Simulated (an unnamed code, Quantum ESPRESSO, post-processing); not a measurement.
# BaS(001): dielectric constant from slabs in a field, part 5 of 6

Aim: the dielectric constant along the normal from slabs of two thicknesses in a field, starting with BaS(001), 5 layers.

Quantum ESPRESSO 7.5; plane-wave DFT, PBE, PseudoDojo norm-conserving pseudopotentials; geometry by the unnamed code with PAW datasets.

So far. Step 6 (Electrostatic potential, 5 layers): The slope in the vacuum is 0.100 eV/Å for an applied 0.10 V/Å, as it should be. Step 7 (Clamped-ion dielectric constant from the field inside …): ε = 0.0999 / 0.0209 = 4.78.

**10. Relaxation with pw.x, 5 layers: ions relaxed in a field of 0.1 V/Å**

Then it is relaxed in the field: cations and anions move against each other.

File n5.r1.in:

```
&control
  prefix = 'n5.r1'
  outdir = './out'
  pseudo_dir = './pseudo'
  nstep = 30
  forc_conv_thr = 5e-05
  calculation = 'relax'
  tefield = .true.
  dipfield = .true.
  etot_conv_thr = 1e-07
/
&system
  ibrav = 0
  nat = 10
  ntyp = 2
  ecutwfc = 40
  ecutrho = 160
  occupations = 'fixed'
  edir = 3
  emaxpos = 0.97
  eopreg = 0.04
  eamp = 0.00194469
/
&electrons
  conv_thr = 1e-10
  mixing_beta = 0.5
  electron_maxstep = 120
/
&ions
/
ATOMIC_SPECIES
  Ba  137.3270  Ba.dojo-sr-pbe-0.4.1-standard.upf
  S   32.0600  S.dojo-sr-pbe-0.4.1-standard.upf
CELL_PARAMETERS angstrom
  4.56083873870000 0.00000000000000 0.00000000000000
  0.00000000000000 4.56083873870000 0.00000000000000
  0.00000000000000 0.00000000000000 28.90000000000000
ATOMIC_POSITIONS crystal
  Ba  -0.000000000000 0.000000000000 0.280164965952
  S   0.500000000000 0.500000000000 0.279807064670
  Ba  0.500000000000 0.500000000000 0.388672194954
  S   -0.000000000000 0.000000000000 0.388408352514
  Ba  0.000000000000 0.000000000000 0.499999995996
  S   0.500000000000 0.500000000000 0.500000002911
  Ba  0.500000000000 0.500000000000 0.611327799255
  S   0.000000000000 0.000000000000 0.611591653419
  Ba  0.000000000000 0.000000000000 0.719835029236
  S   0.500000000000 0.500000000000 0.720192941093
K_POINTS automatic
  4 4 1 0 0 0
```

Run with:

```sh
$ OMP_NUM_THREADS=1 mpirun -n 8 pw.x -nk 1 -in n5.r1.in > n5.r1.out
```

Numbers of over 12 decimals in the logs are rounded to 6 here.

What it wrote:

```text
[banner, memory and clock lines left out]
Program PWSCF v.7.5 starts
[citation notice left out]

[...]
bravais-lattice index     =            0
     lattice parameter (alat)  =       8.6187  a.u.
     unit-cell volume          =    4056.8026 (a.u.)^3
     number of atoms/cell      =           10
     number of atomic types    =            2
     number of electrons       =        80.00
     number of Kohn-Sham states=           40
     kinetic-energy cutoff     =      40.0000  Ry
     charge density cutoff     =     160.0000  Ry
     scf convergence threshold =      1.0E-10
     mixing beta               =       0.5000
     number of iterations used =            8  plain     mixing
     energy convergence thresh.=      1.0E-07
     force convergence thresh. =      5.0E-05
     Exchange-correlation= PBE
                           (   1   4   3   4   0   0   0)
     nstep                     =           30

[...]
PseudoPot. # 1 for Ba read from file:
     ./pseudo/Ba.dojo-sr-pbe-0.4.1-standard.upf
     Pseudo is Norm-conserving + core correction, Zval = 10.0
     Generated using ONCVPSP code by D. R. Hamann
     Using radial grid of 1958 points,  6 beta functions with:
                l(1) =   0
                l(2) =   0
                l(3) =   1
                l(4) =   1
                l(5) =   2
                l(6) =   2

     PseudoPot. # 2 for S  read from file:
     ./pseudo/S.dojo-sr-pbe-0.4.1-standard.upf
     Pseudo is Norm-conserving + core correction, Zval =  6.0
     Generated using ONCVPSP code by D. R. Hamann
     Using radial grid of 1146 points,  6 beta functions with:
                l(1) =   0
                l(2) =   0
                l(3) =   1
                l(4) =   1
                l(5) =   2
                l(6) =   2

     atomic species   valence    mass     pseudopotential
     Ba               10.00   137.32700     Ba( 1.00)
     S                 6.00    32.06000     S ( 1.00)

     No symmetry found

[...]
number of k points=    10
[...]
Dense  grid:   138903 G-vectors     FFT dimensions: (  36,  36, 225)

     Initial potential from superposition of free atoms

     starting charge      79.9171, renormalised to      80.0000

     negative rho (up, down):  8.954E-05 0.000E+00

     Adding external electric field

     Computed dipole along edir(3) :
        Dipole                0.0000 Ry au,          0.0000 Debye
        Dipole field          0.0000 Ry au,

        E field amplitude [Ha a.u.]:  1.9447E-03
        Potential amp.        0.2039 Ry
        Total length         52.4286 bohr

     Starting wfcs are   45 randomized atomic wfcs

     Self-consistent Calculation

     iteration #  1     ecut=    40.00 Ry     beta= 0.50
     Davidson diagonalization with overlap
     ethr =  1.00E-02,  avg # of iterations =  2.0

     negative rho (up, down):  4.322E-07 0.000E+00

     Adding external electric field

     Computed dipole along edir(3) :
        Dipole                0.3202 Ry au,          0.8138 Debye
        Dipole field          0.0010 Ry au,

        E field amplitude [Ha a.u.]:  1.9447E-03
        Potential amp.        0.0999 Ry
        Total length         52.4286 bohr

     total energy              =    -392.28802809 Ry
     estimated scf accuracy    <       1.16182137 Ry

     iteration #  2     ecut=    40.00 Ry     beta= 0.50
[...]
Dipole                0.2415 Ry au,          0.6138 Debye
[...]
E field amplitude [Ha a.u.]:  1.9447E-03
[...]
total energy              =    -392.72157926 Ry
     estimated scf accuracy    <       0.22634513 Ry

     iteration #  3     ecut=    40.00 Ry     beta= 0.50
[...]
Dipole                0.3590 Ry au,          0.9125 Debye
[...]
E field amplitude [Ha a.u.]:  1.9447E-03
[...]
total energy              =    -392.74382836 Ry
     estimated scf accuracy    <       0.02447611 Ry

     iteration #  4     ecut=    40.00 Ry     beta= 0.50
[...]
Dipole                0.2739 Ry au,          0.6961 Debye
[...]
E field amplitude [Ha a.u.]:  1.9447E-03
[...]
total energy              =    -392.75623914 Ry
     estimated scf accuracy    <       0.02303266 Ry

     iteration #  5     ecut=    40.00 Ry     beta= 0.50
[...]
Dipole                0.2984 Ry au,          0.7585 Debye
[...]
E field amplitude [Ha a.u.]:  1.9447E-03
[...]
total energy              =    -392.75364024 Ry
     estimated scf accuracy    <       0.00983028 Ry

     iteration #  6     ecut=    40.00 Ry     beta= 0.50
[...]
Dipole                0.2730 Ry au,          0.6938 Debye
[...]
E field amplitude [Ha a.u.]:  1.9447E-03
[...]
total energy              =    -392.75460823 Ry
     estimated scf accuracy    <       0.00078212 Ry

[...]
iteration # 13     ecut=    40.00 Ry     beta= 0.50
[...]
Dipole                0.2873 Ry au,          0.7302 Debye
[...]
E field amplitude [Ha a.u.]:  1.9447E-03
[...]
total energy              =    -392.75505608 Ry
     estimated scf accuracy    <          9.0E-09 Ry

     iteration # 14     ecut=    40.00 Ry     beta= 0.50
[...]
Dipole                0.2872 Ry au,          0.7300 Debye
[...]
E field amplitude [Ha a.u.]:  1.9447E-03
[...]
total energy              =    -392.75505609 Ry
     estimated scf accuracy    <          6.6E-10 Ry

[...]
!    total energy              =    -392.75505610 Ry
     estimated scf accuracy    <          5.9E-11 Ry

     The total energy is the sum of the following terms:
     one-electron contribution =   -2083.94011856 Ry
     hartree contribution      =    1060.28988009 Ry
     xc contribution           =     -98.83872980 Ry
     ewald contribution        =     729.73477382 Ry
     electric field correction =      -0.00086165 Ry

     convergence has been achieved in  16 iterations

     Forces acting on atoms (cartesian axes, Ry/au):

     atom    1 type  1   force =    -0.00000001    0.00000001    0.00131852
     atom    2 type  2   force =     0.00000004    0.00000002   -0.00291051
     atom    3 type  1   force =    -0.00000002    0.00000000    0.00217446
     atom    4 type  2   force =     0.00000001   -0.00000002   -0.00192941
     atom    5 type  1   force =    -0.00000001    0.00000000    0.00212488
     atom    6 type  2   force =    -0.00000002    0.00000000   -0.00211480
     atom    7 type  1   force =     0.00000000    0.00000000    0.00191623
     atom    8 type  2   force =     0.00000002   -0.00000001   -0.00221379
     atom    9 type  1   force =    -0.00000002   -0.00000001    0.00279897
     atom   10 type  2   force =     0.00000001    0.00000000   -0.00116454

     Total force =     0.006739     Total SCF correction =     0.000027

     BFGS Geometry Optimization
     Energy error            =      4.5E-05 Ry
     Gradient error          =      2.9E-03 Ry/Bohr

     number of scf cycles    =   1
     number of bfgs steps    =   0

     energy             new  =    -392.7550560992 Ry

     new trust radius        =       0.0029105084 bohr
     new conv_thr            =            1.0E-10 Ry

ATOMIC_POSITIONS (crystal)
Ba              -0.0000000009        0.0000000011        0.2801891088
S                0.5000000044        0.5000000019        0.2797537714
Ba               0.4999999981        0.5000000001        0.3887120107
S                0.0000000006       -0.0000000029        0.3883730238
Ba              -0.0000000010        0.0000000005        0.5000389038
S                0.4999999979        0.5000000001        0.4999612795
Ba               0.5000000001        0.5000000004        0.6113628866
S                0.0000000021       -0.0000000011        0.6115511176
Ba              -0.0000000022       -0.0000000006        0.7198862802
S                0.5000000010        0.5000000005        0.7201716176

[...]
NEW-OLD atomic charge density approx. for the potential

     negative rho (up, down):  8.368E-08 0.000E+00

     Adding external electric field

     Computed dipole along edir(3) :
        Dipole                0.2874 Ry au,          0.7306 Debye
        Dipole field          0.0009 Ry au,

        E field amplitude [Ha a.u.]:  1.9447E-03
        Potential amp.        0.1106 Ry
        Total length         52.4286 bohr

[...]
!    total energy              =    -392.75509681 Ry
[...]
Total force =     0.005362     Total SCF correction =     0.000026
[...]
number of bfgs steps    =   1
[...]
energy             new  =    -392.7550968138 Ry
[...]
new trust radius        =       0.0032015593 bohr
[...]
!    total energy              =    -392.75512869 Ry
[...]
Total force =     0.004036     Total SCF correction =     0.000013
[...]
number of bfgs steps    =   2
[...]
energy             new  =    -392.7551286885 Ry
[...]
new trust radius        =       0.0048023389 bohr
[...]
!    total energy              =    -392.75515821 Ry
[...]
Total force =     0.002418     Total SCF correction =     0.000023
[...]
number of bfgs steps    =   3
[...]
energy             new  =    -392.7551582101 Ry
[...]
new trust radius        =       0.0072035084 bohr
[...]
!    total energy              =    -392.75517473 Ry
[...]
Total force =     0.001531     Total SCF correction =     0.000011
[...]
number of bfgs steps    =   4
[...]
energy             new  =    -392.7551747297 Ry
[...]
new trust radius        =       0.0020622486 bohr
[...]
!    total energy              =    -392.75517740 Ry
[...]
Total force =     0.001540     Total SCF correction =     0.000010
[...]
number of bfgs steps    =   5
[...]
energy             new  =    -392.7551773959 Ry
[...]
WARNING: bfgs curvature condition failed, Theta= 0.999
     new trust radius        =       0.0022684734 bohr
[...]
!    total energy              =    -392.75521576 Ry
[...]
Total force =     0.000838     Total SCF correction =     0.000012
[...]
number of bfgs steps    =  14
[...]
energy             new  =    -392.7552157628 Ry
[...]
new trust radius        =       0.0021055749 bohr
[...]
Self-consistent Calculation

     iteration #  1     ecut=    40.00 Ry     beta= 0.50
     Davidson diagonalization with overlap
     ethr =  1.00E-06,  avg # of iterations =  2.0

     Threshold (ethr) on eigenvalues was too large:
     Diagonalizing with lowered threshold

     Davidson diagonalization with overlap
     ethr =  2.87E-09,  avg # of iterations =  5.0

     Adding external electric field

     Computed dipole along edir(3) :
        Dipole                0.3445 Ry au,          0.8755 Debye
        Dipole field          0.0011 Ry au,

        E field amplitude [Ha a.u.]:  1.9447E-03
        Potential amp.        0.0920 Ry
        Total length         52.4286 bohr

     total energy              =    -392.75521649 Ry
     estimated scf accuracy    <       0.00000091 Ry

[...]
iteration #  8     ecut=    40.00 Ry     beta= 0.50
[...]
Dipole                0.3419 Ry au,          0.8689 Debye
[...]
E field amplitude [Ha a.u.]:  1.9447E-03
[...]
End of self-consistent calculation

          k = 0.0000 0.0000 0.0000 ( 17429 PWs)   bands (ev):

   -25.2196 -25.1613 -24.9813 -24.8628 -24.8128 -10.7045 -10.6415 -10.4808
   -10.3452 -10.3036 -10.3036 -10.2436 -10.2436 -10.1517 -10.1517 -10.0998
   -10.0164 -10.0164  -9.9643  -9.9643  -8.9633  -8.8916  -8.7172  -8.5717
    -8.4509   0.1076   0.2091   0.5496   0.8391   0.9972   0.9972   1.0347
     1.0347   1.1011   1.1011   1.1229   1.3329   1.3329   1.4006   1.4006

          k = 0.0000 0.2500 0.0000 ( 17329 PWs)   bands (ev):

   -25.2131 -25.1548 -24.9737 -24.8571 -24.8069 -10.8417 -10.7779 -10.7185
   -10.6669 -10.5709 -10.4412 -10.2761 -10.2761 -10.2160 -10.1353 -10.1174
   -10.0433 -10.0083  -9.9993  -9.9500  -8.5135  -8.4905  -8.3578  -8.2369
    -8.1405  -0.1055  -0.0707   0.1995   0.3235   0.3801   0.4781   0.5406
     0.5627   0.5869   0.6079   0.6795   0.8353   0.8470   0.9035   1.0463

[...]
highest occupied level (ev):     1.4006

!    total energy              =    -392.75521689 Ry
     estimated scf accuracy    <          1.9E-12 Ry

     The total energy is the sum of the following terms:
     one-electron contribution =   -2070.42768816 Ry
     hartree contribution      =    1053.51788821 Ry
     xc contribution           =     -98.82801291 Ry
     ewald contribution        =     722.98356357 Ry
     electric field correction =      -0.00096760 Ry

     con
```

Read from the output:

```
free energy                    : -5343.7070 eV
dipole along the normal        : 0.1817 e·Å
valence top, on the run's zero : 1.399 eV
```

Against the field-free geometry the cations move by +0.0055 Å and the anions by -0.0055 Å along the field, on average.

**11. Potential by pp.x, 5 layers**

File n5.r1.pot.in:

```
&inputpp
  prefix = 'n5.r1'
  outdir = './out'
  filplot = 'n5.r1.pot.dat'
  plot_num = 11
/
```

Run with:

```sh
$ OMP_NUM_THREADS=1 mpirun -n 8 pp.x -in n5.r1.pot.in > n5.r1.pot.out
```

Read from the output:

* slope of the potential above: 0.1002 eV/Å
* upper vacuum line continued to the top atoms, over the valence top: 4.041 eV
* slope of the potential below: 0.09977 eV/Å
* lower vacuum line continued to the bottom atoms, over the valence top: 4.344 eV

The slope in the vacuum is 0.100 eV/Å for an applied 0.10 V/Å, as it should be.

**12. Relaxed-ion response of the slab in a field, 5 layers**

Numbers from this step:

| Quantity | Value |
| --- | --- |
| change of slope in the vacuum | 0.09995 eV/Å |
| polarisability a cell | 26.18 Å³ |
| sheet polarisability 4πα/A | 15.81 Å |
| change of slope inside | 0.004643 eV/Å |
| dielectric constant | 21.53 |

Running mean over one layer period, set to zero at the slab's centre. The change of the potential energy, second field less first by z:

| z (Å) | change of the potential energy, second field less first (eV) |
| --- | --- |
| 0.0 | -0.117 |
| 2.5 | -0.405 |
| 5.0 | -0.161 |
| 7.5 | -0.0338 |
| 10.0 | -0.0353 |
| 12.5 | -0.00879 |
| 15.0 | 0.00167 |
| 17.5 | 0.0236 |
| 20.0 | 0.0352 |
| 22.5 | 0.0536 |
| 25.0 | 0.266 |
| 27.5 | 0.310 |

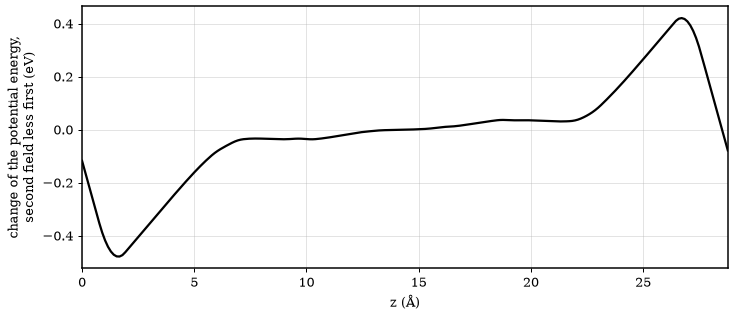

Change of the potential energy, second field less first, plotted against z.

With free ions the inner slope is small and wavy, so this ratio hangs on the window of the fit and is not taken as the result.

ε = 0.0999 / 0.0046 = 21.53.

**13. Geometry from the unnamed code, 9 layers**

Level of this step: plane-wave DFT, PBE, unnamed-code PAW (unnamed code).

System of this step: BaS(001), 9 layers. The cell holds 18 atoms: 9 Ba and 9 S. Cell: a = 4.561 Å, b = 4.561 Å, c = 41.800 Å, α = 90.0°, β = 90.0°, γ = 90.0°. It derives from BaS. Vacuum lies along c.

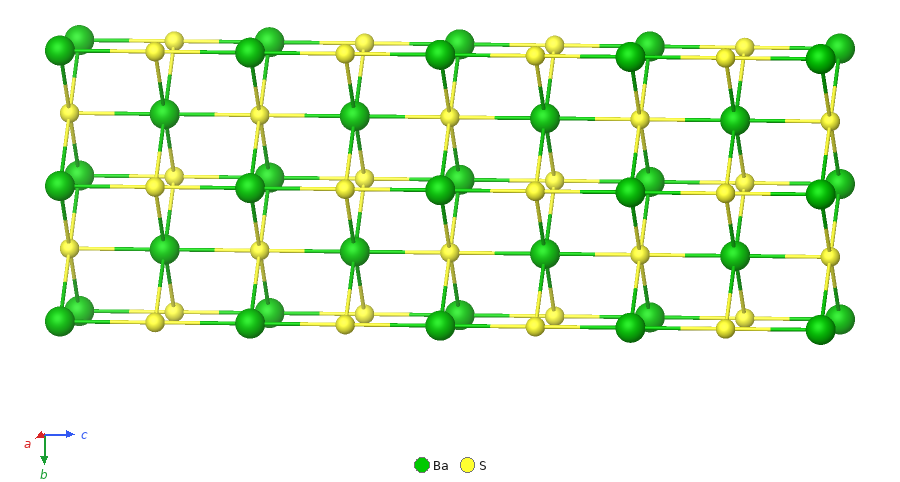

The cell of this step (barium green, sulfur yellow). 1×2×1 cells are drawn. Some periodic images of atoms are drawn too.

File input.yaml:

```yaml
crystal:
  lattice:
    - [4.5608387387, 0.0, 0.0]
    - [0.0, 4.5608387387, 0.0]
    - [0.0, 0.0, 41.8]
  atoms:
    - { symbol: Ba, position: [0.0, 0.0, 0.1913875598] }
    - { symbol: S, position: [0.5, 0.5, 0.1913875598] }
    - { symbol: Ba, position: [0.5, 0.5, 0.2685406699] }
    - { symbol: S, position: [0.0, 0.0, 0.2685406699] }
    - { symbol: Ba, position: [0.0, 0.0, 0.3456937799] }
    - { symbol: S, position: [0.5, 0.5, 0.3456937799] }
    - { symbol: Ba, position: [0.5, 0.5, 0.42284689] }
    - { symbol: S, position: [0.0, 0.0, 0.42284689] }
    - { symbol: Ba, position: [0.0, 0.0, 0.5] }
    - { symbol: S, position: [0.5, 0.5, 0.5] }
    - { symbol: Ba, position: [0.5, 0.5, 0.57715311] }
    - { symbol: S, position: [0.0, 0.0, 0.57715311] }
    - { symbol: Ba, position: [0.0, 0.0, 0.6543062201] }
    - { symbol: S, position: [0.5, 0.5, 0.6543062201] }
    - { symbol: Ba, position: [0.5, 0.5, 0.7314593301] }
    - { symbol: S, position: [0.0, 0.0, 0.7314593301] }
    - { symbol: Ba, position: [0.0, 0.0, 0.8086124402] }
    - { symbol: S, position: [0.5, 0.5, 0.8086124402] }
kpoints:
  mp_grid: { grid: [4, 4, 1] }
hamiltonian:
  xc: pbe
scf:
  occupations: { method: fixed }
  convergence: { dr2_threshold: 1.0e-09 }
efield:
  axis: 3
  dipole_correction: true
  ramp_position: 0.97
  ramp_width: 0.04
relax:
  f_tol: 0.003
output:
  write_potential: true
  write_density: true
  volumetric_format: npy
```

Run with:

```sh
$ dft run input.yaml --threads 8 --pin off --max-ram 16384MiB --backend cpu --events-out ev --progress --plain --runs-dir out
```

What it wrote:

```text
[...]
Crystal: 18 atoms, lattice volume = 869.492 Å³
Basis set: ecut = 420 eV, 16987 PW (Γ), exchange–correlation on 64×64×576 points (8 copies of the dense FFT grid, shifted against one another)
Bands: 90, of which v1, the nominal top of the filled ones, is band 72 counted from 1 (71 counted from 0)
Symmetry: 8 space group operations
k-points: 6 of 16
[...]
- { symbol: S, position: [0.5, 0.5, 0.500000] }
    - { symbol: Ba, position: [0.5, 0.5, 0.576780] }
    - { symbol: S, position: [0, 0.0, 0.576833] }
    - { symbol: Ba, position: [0, 0.0, 0.653580] }
    - { symbol: S, position: [0.5, 0.5, 0.653433] }
    - { symbol: Ba, position: [0.5, 0.5, 0.730539] }
    - { symbol: S, position: [0, 0.0, 0.730781] }
    - { symbol: Ba, position: [0, 0.0, 0.805583] }
    - { symbol: S, position: [0.5, 0.5, 0.805798] }
[key lines of the parts left out:]
SCF converged after 5 iterations
Free energy (F): -61701.947820 eV
Fermi energy:    2.649165 eV
Dipole field:    D = 0.000001 V/Å  (p = 0.000003 e·Å, saw-weighted, corrected)
Work function:   Φ+ = 4.2507 eV   Φ− = 4.2507 eV
```

The job ended after 29 s (8 threads; peak memory 2.3 GiB).

Step by step:

| step | energy less that of the first step (eV) | largest force component (eV/Å) |
| --- | --- | --- |
| 1 | 0.0000 | 0.1972 |
| 2 | -0.0238 | 0.1022 |
| 3 | -0.0284 | 0.0142 |
| 4 | -0.0284 | 0.0032 |
| 5 | -0.0284 | 0.0001 |

The atoms that moved most (Å):

| atom | dx | dy | dz | length |
| --- | --- | --- | --- | --- |
| Ba17 | 0.000 | 0.000 | -0.127 | 0.127 |
| Ba1 | 0.000 | 0.000 | 0.127 | 0.127 |
| S2 | 0.000 | 0.000 | 0.118 | 0.118 |
| S18 | 0.000 | 0.000 | -0.118 | 0.118 |
| Ba15 | 0.000 | 0.000 | -0.038 | 0.038 |
| Ba3 | 0.000 | 0.000 | 0.038 | 0.038 |
| S6 | 0.000 | 0.000 | 0.036 | 0.036 |
| S14 | 0.000 | 0.000 | -0.036 | 0.036 |

The relaxation lowers the energy by 2 meV an atom.

This step gave:

| Quantity | Value |
| --- | --- |
| free energy | -61701.9478 eV |
| gap by band count | 2.086 eV |
| dipole along the normal | 3.37e-6 e·Å |
| valence top, on the run's zero | 2.649 eV |
| vacuum level at the upper face over the valence top of the mesh | 4.251 eV |
| vacuum level at the lower face over the valence top of the mesh | 4.251 eV |

[end of part 5 of 6]

[Logs are printed without paths, hosts, clocks, repeated set-up lines and the standing remarks that a program may print on its own settings, such as how far it seeks lower states.]

[Hosts, paths, dates, database ids (printed as entryN), source tags and the programs' standing remarks are cut or masked in the printed files.]

[Maps of the electrostatic potential energy from the unnamed code leave out the sawtooth potential of an applied field or a dipole correction, so their vacuum need not be flat; planar profiles and work functions include it.]
